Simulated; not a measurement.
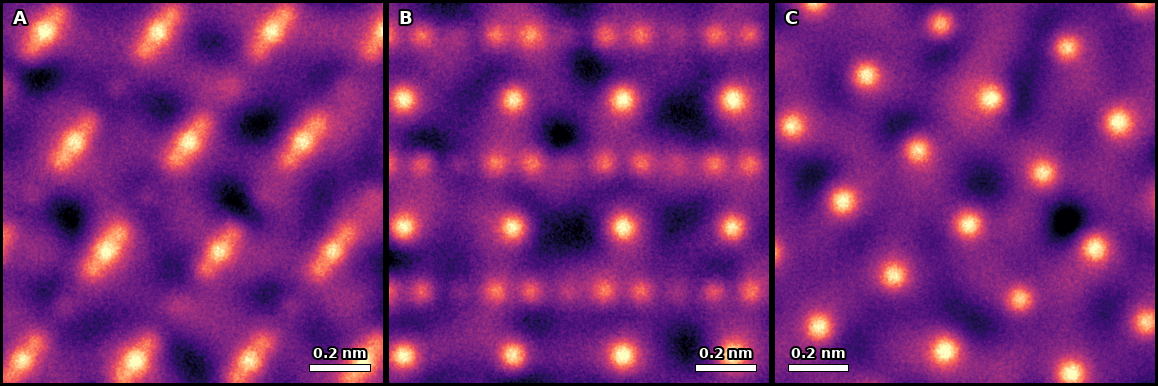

Three views of FrBr2F (P4/mmm, No. 123) along different zone axes. Simulated as the projected potential of neutral atoms (B = 0.5 Å²) blurred by a 0.50 Å probe, the thin-sample limit of integrated differential phase contrast. The display is stretched by a gamma of 0.65; percentages refer to the linear signal. Shot noise and the speckle of an amorphous layer were added. Model: the end point of a relaxation at fixed volume with DFT PBEsol, scalar-relativistic, plane waves, PAW; the starting structure was generated, so it need not be a known form of this composition.

```cif
data_structure
_symmetry_space_group_name_H-M 'P4/mmm'
_symmetry_Int_Tables_number 123
_cell_length_a 4.3800
_cell_length_b 4.3800
_cell_length_c 7.2366
_cell_angle_alpha 90.000
_cell_angle_beta 90.000
_cell_angle_gamma 90.000
_cell_volume 138.83
loop_
_atom_site_label
_atom_site_type_symbol
_atom_site_symmetry_multiplicity
_atom_site_Wyckoff_symbol
_atom_site_fract_x
_atom_site_fract_y
_atom_site_fract_z
_atom_site_occupancy
Br1 Br 2 h 0.50000 0.50000 0.33564 1
Fr1 Fr 1 a 0.00000 0.00000 0.00000 1
F1 F 1 c 0.50000 0.50000 0.00000 1
```

Q: Match the panels to the zone axes [001], [101] and [111].

A is [111]: projected cell 3.89 × 3.89 Å, 106°, plane group c2mm. B is [101]: projected cell 3.75 × 4.38 Å, 90°, plane group p2mm. C is [001]: projected cell 4.38 × 4.38 Å, 90°, plane group p4mm.

Timing: a run of the PBEsol fixed-volume relaxation behind this (4 atoms in its input) needed 7.5 s of wall time on 4 threads of Intel Xeon Platinum 8559C (Emerald Rapids), with a peak memory of 0.88 GiB. The command was `dft run input.yaml --threads 4 --pin off --max-ram 4096MiB --backend cpu --events-out ev --progress --plain --runs-dir out`. The host was shared, and the program was a development build.
